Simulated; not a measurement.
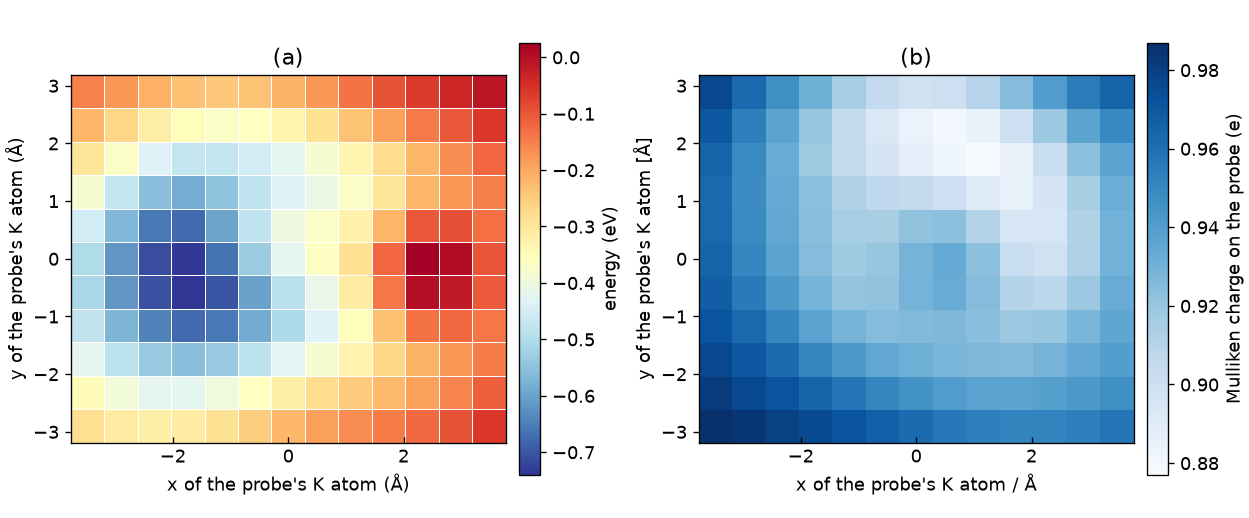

CHBBrF (SMILES FC=BBr) with the probe K+. 
- The probe is moved over a plane parallel to the molecule's main plane, 2.70 Å above it.
- Coordinates scanned: (1) x of the probe's K atom; (2) y of the probe's K atom.
- Nothing is relaxed (molecule and probe rigid).
- Grid: 13 × 11 points.
- Points are written as (first, second).
- Energies: eV, counted from molecule and probe far apart, each relaxed in its own basis (no counterpoise correction).
- Theory: RKS SPW92 (LDA)/def2-TZVP.

Panel (a) is the energy; panel (b) is the computed Mulliken charge on the probe, in e.

Drawn: one coloured cell a grid point.

> How does the Mulliken charge on the probe vary over the map, and what is it at the lowest grid point?

Leaving out the highest fifth of the energies, it runs from 0.88 e at (1.16 Å, 1.74 Å) [nearest 1 B at 3.22 Å] to 0.99 e at (−3.48 Å, −2.90 Å). At the lowest grid point, (−1.74 Å, −0.58 Å) [nearest 1 F at 2.71 Å], it is 0.93 e.

Run time: the run behind this (6 atoms in its input) took 12 min on one thread of Arm Neoverse V1. Launch command: `dft run input.yaml --threads 1 --pin off --max-ram 2560MiB --backend cpu --events-out ev --progress --plain --runs-dir out`. The host was shared, so the time is rough. The program was a development build.
